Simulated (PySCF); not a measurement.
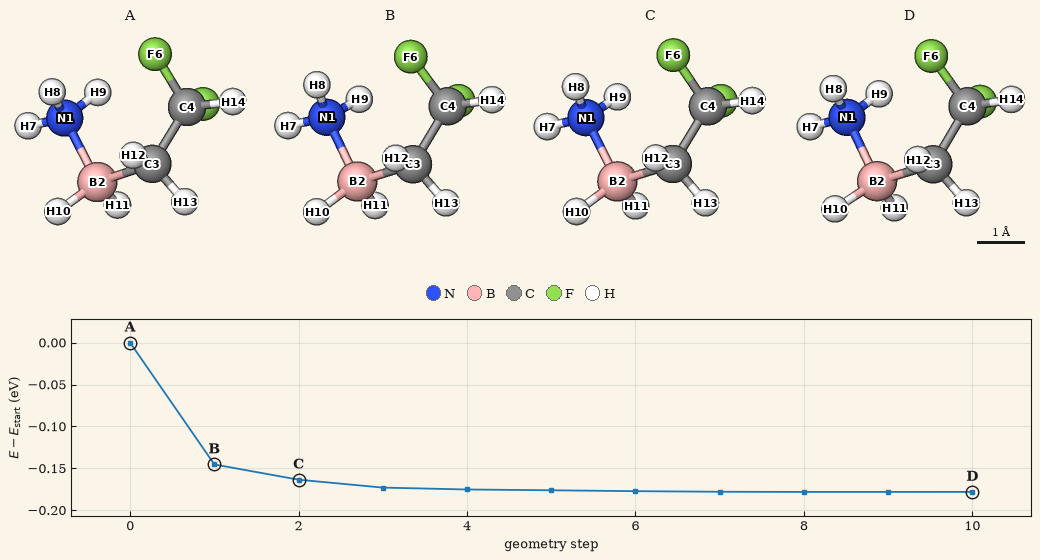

Frames of a relaxation of C2H8BF2N, marked on the history of the run. Style: ball-and-stick. Shown at a tilt.

The start comes from GFN2-xTB. Its atoms were then displaced at random by about 0.01 Å.

Theory: PBE0-D3(BJ)/def2-SVP geometry optimisation, gas phase (PySCF 2.14.0, density-fitted response routines). 

Q: What happens along the run?

A: Over 10 geometry steps the energy falls by 0.178 eV. The largest move after the best rigid fit is that of an H atom, 0.14 Å. Largest moves by element: H 0.14 Å, F 0.12 Å, N 0.06 Å, B 0.05 Å, C 0.04 Å. Near-neighbour distances that change, for instance: C–H 1.148 → 1.104 Å, B–H 1.183 → 1.226 Å, H–N 1.055 → 1.023 Å, B–C 1.662 → 1.634 Å. Among the angles between lasting bonds that change: C–C–F 113.2° → 109.9°, C–C–H 113.4° → 116.0°, C–C–F 114.3° → 111.7°. From step 0 to 1: an H atom moves most (0.22 Å), energy −0.145 eV. From step 1 to 2: F and H atoms move most (0.06 Å), energy −0.018 eV. From step 2 to 10: an H atom moves most (0.09 Å), energy −0.015 eV.

| step | E − E(0), eV |
| --- | --- |
| 0 | 0.0000 |
| 1 | -0.1453 |
| 2 | -0.1635 |
| 3 | -0.1730 |
| 4 | -0.1752 |
| 5 | -0.1762 |
| 6 | -0.1772 |
| 7 | -0.1779 |
| 8 | -0.1781 |
| 9 | -0.1781 |
| 10 | -0.1781 |

Cost: the PBE0-D3(BJ)/def2-SVP geometry optimisation behind this (14 atoms in its input) took 65 s (wall time) on one thread of Arm Neoverse V1, with a peak memory of 0.5 GiB. The host was shared with other jobs.
